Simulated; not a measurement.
**Lattice dynamics of Mo2NO2 monolayer**

Wanted: phonon frequencies of Mo2NO2 monolayer and what follows from them.

Program: an electronic-structure code. Level of theory: DFT PBEsol, scalar-relativistic, plane waves, PAW. Results are calculated unless marked as measured.

## Step 1: Starting point

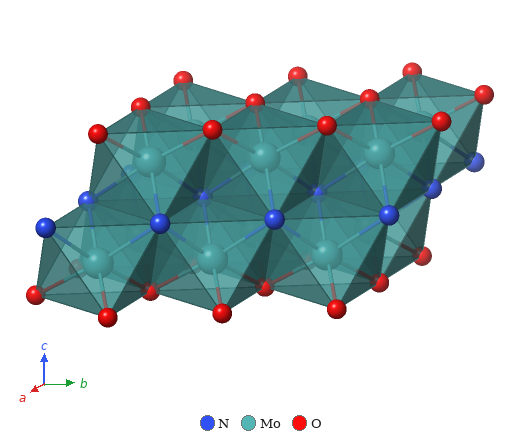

Start, viewed slightly off an axis; nitrogen blue, molybdenum teal, oxygen red. 2×3×1 cells are drawn. Some periodic images of atoms are drawn too.

The cell holds 5 atoms: 1 N, 2 Mo and 2 O. Its edges and angles: a = 2.950 Å, b = 2.950 Å, c = 20.000 Å, α = 90.0°, β = 90.0°, γ = 120.0°. Vacuum lies along c.

## Step 2: Coarse relaxation

The start is far from rest, so a relaxation with loose tolerances brings it close first.

The program solves this slab on a cell height of its own, 32.6 Å, in place of the one typed.

Input file input.yaml:

```yaml
crystal:
  lattice:
    - [2.95, 0.0, 0.0]
    - [-1.475, 2.55477, 0.0]
    - [0.0, 0.0, 20.0]
  atoms:
    - { symbol: "N", position: [0.0, 0.0, 0.5] }
    - { symbol: Mo, position: [0.333333, 0.666667, 0.56] }
    - { symbol: Mo, position: [0.666667, 0.333333, 0.44] }
    - { symbol: O, position: [0.666667, 0.333333, 0.61] }
    - { symbol: O, position: [0.333333, 0.666667, 0.39] }
  periodic: [true, true, false]
kpoints:
  mp_grid: { grid: [9, 9, 1] }
hamiltonian:
  xc: pbesol
scf:
  occupations: { method: gaussian, width: 0.1 }
output:
  forces: true
  stress: true
  eigenvalues: true
relax:
  adjacent_minimum: "off"
  f_tol: 0.05
  max_steps: 80
  cell: { stress_2d_tol: 0.02 }
```

On the command line:

```bash
$ dft run input.yaml --threads 8 --pin off --max-ram 14336MiB --backend cpu --events-out ev --progress --plain --runs-dir out
```

Numbers of over 12 decimals in the logs are rounded to 6 here.

Log:

```text
[...]
cell:  # Å, volume = 275.8482 Å³
    - [3.125798, 0, 0]
    - [-1.562899, 2.707021, 0]
    - [0, 0, 32.6]
  atoms:
    - { symbol: N, position: [0, 0, 0.306748] }
    - { symbol: Mo, position: [0.333333, 0.666667, 0.338563] }
    - { symbol: Mo, position: [0.666667, 0.333333, 0.274934] }
    - { symbol: O, position: [0.666667, 0.333333, 0.370090] }
    - { symbol: O, position: [0.333333, 0.666667, 0.243406] }
[key lines of the parts left out:]
SCF converged after 8 iterations
Free energy (F): -11295.777328 eV
Fermi energy:    -6.074965 eV
P = ½ c Tr σ = 0.0078 N/m
```

Run time: 12 s. Hardware: 8 threads of Arm Neoverse V2, shared host; peak memory 0.79 GiB; 80 s of CPU time.

This run has no spin polarisation although its electron count is odd.

Relaxation path:

| step | energy less that of the first step (eV) | largest force component (eV/Å) | volume (Å³) |
| --- | --- | --- | --- |
| 1 | 0.0000 | 2.3679 | 245.69 |
| 2 | -0.3850 | 1.0657 | 257.30 |
| 3 | -0.6959 | 1.3400 | 272.29 |
| 4 | -0.6763 | 0.9709 | 285.26 |
| 5 | -0.7921 | 0.2526 | 275.12 |
| 6 | -0.7955 | 0.0362 | 274.42 |
| 7* | -0.8439 | 0.0343 | 274.42 |
| 8 | -0.8444 | 0.0058 | 275.78 |
| 9 | -0.8443 | 0.0008 | 275.85 |
| 10* | -0.8455 | 0.0007 | 275.85 |

Relaxation steps marked * repeat the geometry before them on a plane-wave basis chosen anew for their cell, so energy and pressure can jump there. Relaxation step 4 was tried and not accepted.

Forces are held to the 12 operations that the run works with; a distortion that breaks them can't arise in this run.

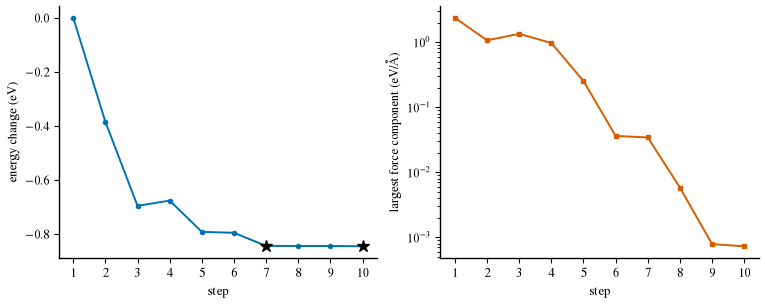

Energy and largest force along the relaxation. Stars mark steps on a basis chosen anew.

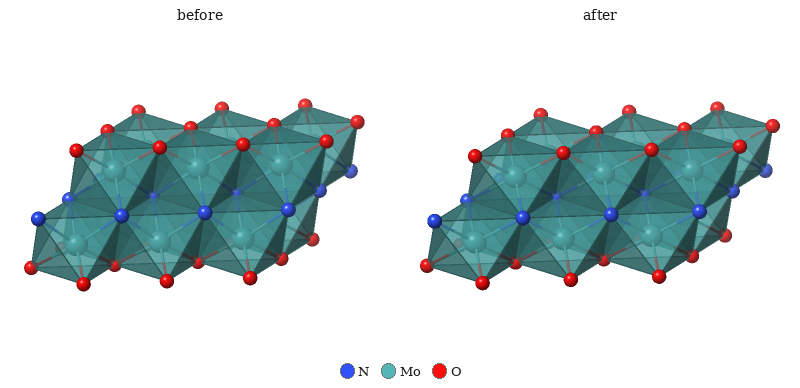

Before and after, at one scale.

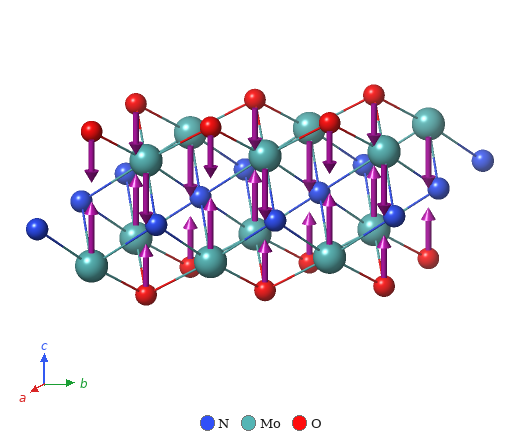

Displacements in the relaxation, exaggerated, measured against the changing cell; the longest in the cell stands for 0.16 Å. 2×3×1 cells are drawn. Some periodic images of atoms are drawn too.

```csv
cell as run,before,after,change
a (Å),2.950,3.126,+6.0 %
b (Å),2.950,3.126,+6.0 %
```

The atoms that moved most (Å, along periodic axes as changes of fractional coordinates times the final cell, across vacuum about the mean position):

| atom | dx | dy | dz | length |
| --- | --- | --- | --- | --- |
| Mo3 | 0.000 | 0.000 | 0.163 | 0.163 |
| Mo2 | 0.000 | 0.000 | -0.163 | 0.163 |
| O4 | 0.000 | 0.000 | -0.135 | 0.135 |
| O5 | 0.000 | 0.000 | 0.135 | 0.135 |

The relaxed structure:

```cif
data_structure
_symmetry_space_group_name_H-M 'P 1'
_symmetry_Int_Tables_number 1
_cell_length_a 3.1258
_cell_length_b 3.1258
_cell_length_c 32.6000
_cell_angle_alpha 90.000
_cell_angle_beta 90.000
_cell_angle_gamma 120.000
_cell_volume 275.85
loop_
_atom_site_label
_atom_site_type_symbol
_atom_site_fract_x
_atom_site_fract_y
_atom_site_fract_z
_atom_site_occupancy
N1 N 0.00000 0.00000 0.30675 1
Mo2 Mo 0.33333 0.66667 0.33856 1
Mo3 Mo 0.66667 0.33333 0.27493 1
O4 O 0.66667 0.33333 0.37009 1
O5 O 0.33333 0.66667 0.24341 1
```

This step gave:

- gap on the k-mesh: 0 eV
- area per atom: 1.692 Å²

The relaxation ends with a largest force component of 7.3e-4 eV/Å.

## Step 3: Relaxation

The cell and atoms are relaxed, since residual forces and stress would shift the frequencies.

Input file input.yaml:

```yaml
crystal:
  lattice:
    - [3.1257984499, 0.0, 0.0]
    - [-1.562899225, 2.7070208647, 0.0]
    - [0.0, 0.0, 32.6]
  atoms:
    - { symbol: "N", position: [0.0, 0.0, 0.3067484663] }
    - { symbol: Mo, position: [0.3333333333, 0.6666666667, 0.3385629409] }
    - { symbol: Mo, position: [0.6666666667, 0.3333333333, 0.2749339916] }
    - { symbol: O, position: [0.6666666667, 0.3333333333, 0.3700904651] }
    - { symbol: O, position: [0.3333333333, 0.6666666667, 0.2434064674] }
  periodic: [true, true, false]
kpoints:
  mp_grid: { grid: [15, 15, 1] }
hamiltonian:
  xc: pbesol
scf:
  occupations: { method: gaussian, width: 0.1 }
output:
  forces: true
  stress: true
  eigenvalues: true
relax:
  adjacent_minimum: "off"
  f_tol: 0.005
  max_steps: 80
  cell: { stress_2d_tol: 0.02 }
```

Log:

```text
[...]
Crystal: 5 atoms, lattice volume = 275.848 Å³
Basis set: ecut = 420 eV, 5353 PW (Γ), exchange–correlation on 48×48×450 points (8 copies of the dense FFT grid, shifted against one another)
Bands: 28, of which v1, the nominal top of the filled ones, is band 23 counted from 1 (22 counted from 0)
Symmetry: 12 space group operations
[...]
k-points: 27 of 225
[...]
cell:  # Å, volume = 276.0611 Å³
    - [3.127004, 2.8878682511270724e-11, 0]
    - [-1.563502, 2.708065, 0]
    - [0, 0, 32.6]
  atoms:
    - { symbol: N, position: [0, 0, 0.30674846626] }
    - { symbol: Mo, position: [0.333333, 0.666667, 0.338533] }
    - { symbol: Mo, position: [0.666667, 0.333333, 0.274964] }
    - { symbol: O, position: [0.666667, 0.333333, 0.370049] }
    - { symbol: O, position: [0.333333, 0.666667, 0.243447] }
[key lines of the parts left out:]
SCF converged after 6 iterations
Free energy (F): -11295.768311 eV
Fermi energy:    -6.094655 eV
P = ½ c Tr σ = 0.0134 N/m
```

It took 9.3 s on 8 threads; peak memory 0.9 GiB.

Little changed from the start: no atom moved by 0.005 Å and no cell edge by 0.1 %.

Numbers from this step:

```yaml
area_per_atom: 1.694 Å²
```

## Step 4: Tight relaxation

Phonons need a cell at rest on their own settings, so the relaxation is repeated with tight tolerances on forces and stress, using the mesh and the filling of the phonon run that follows.

Input file input.yaml:

```yaml
crystal:
  lattice:
    - [3.1270044533, 0.0, 0.0]
    - [-1.5635022267, 2.7080652943, 0.0]
    - [0.0, 0.0, 32.6]
  atoms:
    - { symbol: "N", position: [0.0, 0.0, 0.3067484663] }
    - { symbol: Mo, position: [0.3333333333, 0.6666666667, 0.3385327914] }
    - { symbol: Mo, position: [0.6666666667, 0.3333333333, 0.2749641411] }
    - { symbol: O, position: [0.6666666667, 0.3333333333, 0.3700494364] }
    - { symbol: O, position: [0.3333333333, 0.6666666667, 0.2434474961] }
  periodic: [true, true, false]
kpoints:
  mp_grid: { grid: [18, 18, 1] }
hamiltonian:
  xc: pbesol
scf:
  occupations: { method: methfessel_paxton, width: 0.15 }
output:
  forces: true
  stress: true
  eigenvalues: true
  write_density: true
  write_potential: true
  elf: true
  volumetric_format: npy
relax:
  adjacent_minimum: "off"
  f_tol: 0.001
  max_steps: 60
  cell: { stress_2d_tol: 0.002 }
```

Log:

```text
[...]
Crystal: 5 atoms, lattice volume = 276.061 Å³
Basis set: ecut = 420 eV, 5353 PW (Γ), exchange–correlation on 48×48×450 points (8 copies of the dense FFT grid, shifted against one another)
Bands: 28, of which v1, the nominal top of the filled ones, is band 23 counted from 1 (22 counted from 0)
Symmetry: 12 space group operations
[...]
k-points: 37 of 324
[...]
cell:  # Å, volume = 276.1971 Å³
    - [3.127774, 2.8874670625733984e-11, 0]
    - [-1.563887211942, 2.708732, 0]
    - [0, 0, 32.6]
  atoms:
    - { symbol: N, position: [0, 0, 0.30674846626] }
    - { symbol: Mo, position: [0.333333, 0.666667, 0.338519] }
    - { symbol: Mo, position: [0.666667, 0.333333, 0.274978] }
    - { symbol: O, position: [0.666667, 0.333333, 0.370008] }
    - { symbol: O, position: [0.333333, 0.666667, 0.243489] }
[key lines of the parts left out:]
SCF converged after 10 iterations
Free energy (F): -11295.760748 eV
Fermi energy:    -6.084561 eV
P = ½ c Tr σ = 0.0001 N/m
```

Elapsed: 23 s, on 8 threads; peak memory 0.93 GiB.

Little changed from the start: no atom moved by 0.005 Å and no cell edge by 0.1 %.

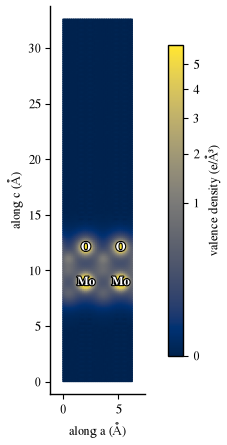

Valence density in the ac plane at fractional y = 0.333, with atoms of Mo and O within 0.2 Å of it. It is the smooth field of the valence electrons, not physical close to the nuclei. The colour scale is stretched toward low values.

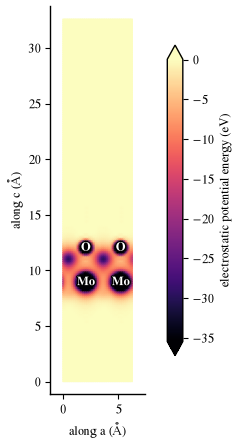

Electrostatic potential energy in the ac plane at fractional y = 0.333, with atoms of Mo and O within 0.2 Å of it. With pseudopotentials it is smooth inside the atoms' cores, unlike the true potential.

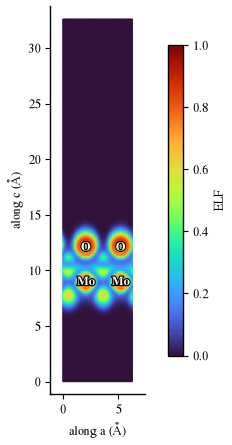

ELF in the ac plane at fractional y = 0.333, with atoms of Mo and O within 0.2 Å of it. It is the smooth field of the valence electrons, not physical close to the nuclei.

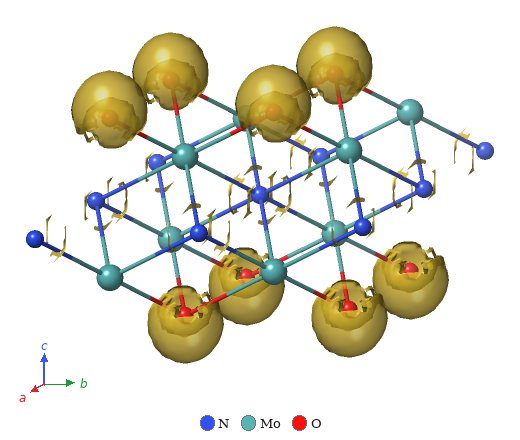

Surface of ELF = 0.79. 2×2×1 cells are drawn.

The largest force component left is 0.0075 meV/Å, within the tolerances set.

## Step 5: Modes at Γ

The zone centre comes first: it holds the modes that light can see, as far as symmetry allows. No field response is asked, since the mesh shows no gap.

Input file input.yaml:

```yaml
crystal:
  lattice:
    - [3.1277744238, 0.0, 0.0]
    - [-1.5638872119, 2.7087321083, 0.0]
    - [0.0, 0.0, 32.6]
  atoms:
    - { symbol: "N", position: [0.0, 0.0, 0.3067484663] }
    - { symbol: Mo, position: [0.3333333333, 0.6666666667, 0.3385189321] }
    - { symbol: Mo, position: [0.6666666667, 0.3333333333, 0.2749780005] }
    - { symbol: O, position: [0.6666666667, 0.3333333333, 0.3700080734] }
    - { symbol: O, position: [0.3333333333, 0.6666666667, 0.2434888592] }
  periodic: [true, true, false]
kpoints:
  mp_grid: { grid: [18, 18, 1] }
hamiltonian:
  xc: pbesol
scf:
  occupations: { method: methfessel_paxton, width: 0.15 }
output:
  eigenvalues: true
phonons:
  method: dfpt
```

Log:

```text
Warning: crystal.symmetry: narrowed to the stabiliser of the run's FFT grids — unitary ops 12 → 6. A phonons.method: dfpt run fills in the rows of the dynamical matrix that it does not solve by its symmetry operations, which is exact only for operations that map its FFT grids onto themselves: filled in by any other, the frequencies could depend on the order in which like atoms are typed, or, by more than the grids' own error, on where the crystal sits among the grids' points. Excluded: 6 operations. The run can therefore solve more perturbations, solve them on more k-points, or both, and cost more. [rest of the remark cut]
[...]
Crystal: 5 atoms, lattice volume = 276.197 Å³
Basis set: ecut = 420 eV, 5353 PW (Γ), exchange–correlation on 48×48×450 points (8 copies of the dense FFT grid, shifted against one another)
Bands: 28, of which v1, the nominal top of the filled ones, is band 23 counted from 1 (22 counted from 0)
Symmetry: 12 space group operations
k-points: 91 of 324 (irreducible under 2 space group operations, time reversal used)
[...]
SCF iter   1: F=—  HF=-11295.773988 eV  |F-HF|=—  |Δ(HF+E_count)|=         —  Δρ=6.14e-3  dr2=8.25e-2  ethr=1.77e-3  ⟨swp⟩=13.4  Hψ=20271  notcnv=0
[...]
SCF iter   9: F=-11295.760748 eV  HF=-11295.760748 eV  |F-HF|=1.15e-9  |Δ(HF+E_count)|=   2.02e-8  S|Δr|=    0.00e0  Δρ=7.86e-8  dr2=9.70e-12  ethr=1.00e-12  ⟨swp⟩=20.3  Hψ=26393  notcnv=0
SCF 1 converged in 9 iterations: F = -11295.760748 eV  dr2 = 9.70e-12
[...]
DFPT response loops at Γ: preconditioner auto → none (partly filled bands, converged f_vac=0.788); β = 0.50; Broyden in place of MSR1
SCF converged after 9 iterations
[...]
Free energy (F): -11295.760748 eV
[...]
Internal energy: -11295.760730 eV  (E = F + TS)
E sigma→0 (E₀):  -11295.760744 eV
Entropy (-TS):   -0.000018 eV (-0.004 meV/atom)
Fermi energy:    -6.084558 eV
[...]
--- Band table (eV; the first three rows and the last of 91) ---
  k-point 0: bands = [... 19 lower, -9.1651, -8.6640, -8.6640, -6.4095, -5.3289, -5.3289, -4.4290, -3.4623, ... 1 higher]
  k-point 1: bands = [... 19 lower, -9.0836, -8.3593, -8.3405, -6.5170, -5.3046, -5.2049, -4.4154, -3.5227, ... 1 higher]
  k-point 2: bands = [... 19 lower, -8.9592, -8.0547, -7.8817, -6.6356, -5.2128, -4.9848, -4.3774, -3.6210, ... 1 higher]
  k-point 90: bands = [... 19 lower, -9.6520, -7.5011, -6.7971, -6.1201, -4.8561, -4.2608, -4.0552, -3.2381, ... 1 higher]
--- Phonons (Γ-DFPT): 10 representative perturbations + reference, on 91 of 324 k-points (Σ response iterations 58) ---
  ASR residual: 5.275e-5 → 0.000e0 eV/Å²; symmetrization residual: 5.135e-6 eV/Å²
  The last average, over the group as it would stand without the narrowing to the FFT grids, took up to 1.381e-6 eV/Å² of the zone centre's force constants
  ASR residual per site (eV/Å²): 3.46e-5 5.28e-5 4.81e-5 1.13e-5 1.22e-5
  Γ frequencies (cm⁻¹): 0.00 0.00 0.00 148.36 148.36 285.79 360.97 360.97 393.45 393.45 479.82 537.34 542.65 685.23 685.23
  non-analytic LO–TO correction: not included (Born effective charges unavailable; polar crystals: no LO–TO splitting at Γ)
```

Run time: 2.4 min. Hardware: 8 threads; peak memory 2.4 GiB; 17 min of CPU time.

This run has no spin polarisation, although Mo can carry a moment.

Numbers from this step:

```yaml
sum_rule_residual_before_enforcement: 5.28e-5 eV/Å²
point_group: -3m
highest_optical_mode_at_the_zone_centre_no_lo_to_term: 685.2 cm⁻¹
lowest_optical_zone_centre_mode: 148.4 cm⁻¹
```

Patterns of degenerate modes are one choice out of their space. Modes at Γ, with each element's share of the kinetic energy:

| mode | frequency (cm⁻¹) | symmetry | N % | Mo % | O % |
| --- | --- | --- | --- | --- | --- |
| 1 | 0.0 | acoustic | 6 | 81 | 13 |
| 2 | 0.0 | acoustic | 6 | 81 | 13 |
| 3 | 0.0 | acoustic | 6 | 81 | 13 |
| 4 | 148.4 | Eg | 0 | 93 | 7 |
| 5 | 148.4 | Eg | 0 | 93 | 7 |
| 6 | 285.8 | A1g | 0 | 83 | 17 |
| 7 | 361.0 | Eu | 1 | 16 | 84 |
| 8 | 361.0 | Eu | 1 | 16 | 84 |
| 9 | 393.4 | Eg | 0 | 7 | 93 |
| 10 | 393.4 | Eg | 0 | 7 | 93 |
| 11 | 479.8 | A2u | 67 | 15 | 17 |
| 12 | 537.3 | A2u | 27 | 4 | 69 |
| 13 | 542.6 | A1g | 0 | 17 | 83 |
| 14 | 685.2 | Eu | 94 | 4 | 3 |
| 15 | 685.2 | Eu | 94 | 4 | 3 |

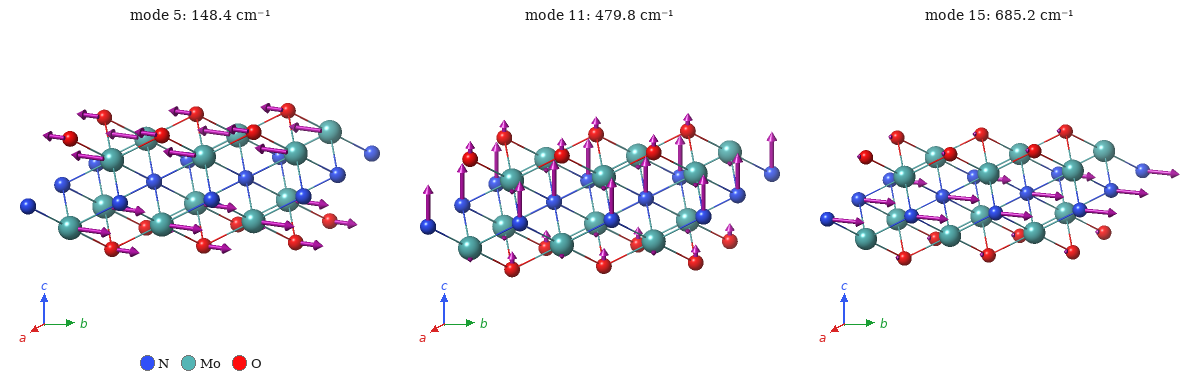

Displacement patterns of modes 5, 11 and 15 at Γ; arrows are exaggerated. 2×3×1 cells are drawn. Some periodic images of atoms are drawn too.

Before it was imposed, the acoustic sum rule was missed by 5.3e-5 eV/Å². Small misses are needed for a sound result but don't prove that mesh and cutoff are converged. The lowest optical mode is real, 148 cm⁻¹.

(Continued in part 2 of 2.)

[Logs are printed without paths, hosts, clocks, repeated set-up lines and the standing remarks that a program may print on its own settings, such as how far it seeks lower states.]

[Hosts, paths, dates, database ids (printed as entryN), source tags and the programs' standing remarks are cut or masked in the printed files.]
